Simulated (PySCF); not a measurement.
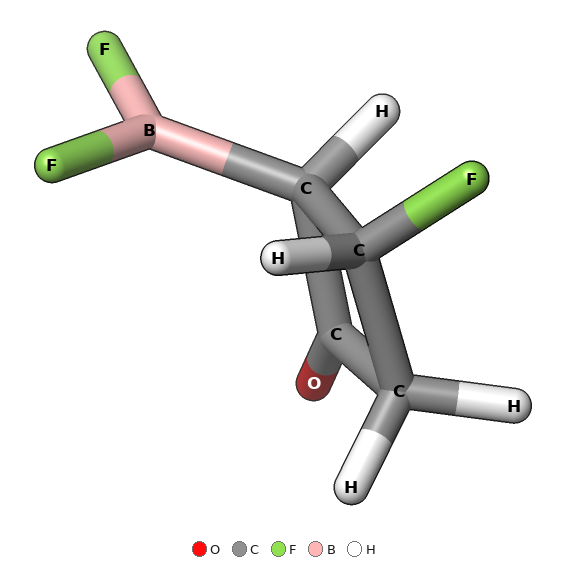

The geometry was computed by an optimisation with GFN2-xTB. No frequency run is at hand to confirm it as a minimum. Properties computed with CAM-B3LYP/def2-SVPD, gas phase (PySCF 2.14.0). Excitations: vertical, linear response.

> Give the dipole moment at this level.

2.15 D.

> Estimate the lowest vertical singlet excitation.

4.38 eV.

> Give the brightest of the 8 lowest singlets at this level.

7.45 eV.

> Estimate the mean static polarisability.

59.9 bohr³.

The geometry is semi-empirical. Around B such bond lengths and angles can be off by a tenth of an ångström or more and by several degrees, and values that hang on the shape move with them.

Cost: the TDDFT CAM-B3LYP/def2-SVPD run behind this (13 atoms in its input) took 66 s of wall time on one thread of Arm Neoverse V1, with a peak memory of 1 GiB. The host was shared with other jobs, which can slow a run.
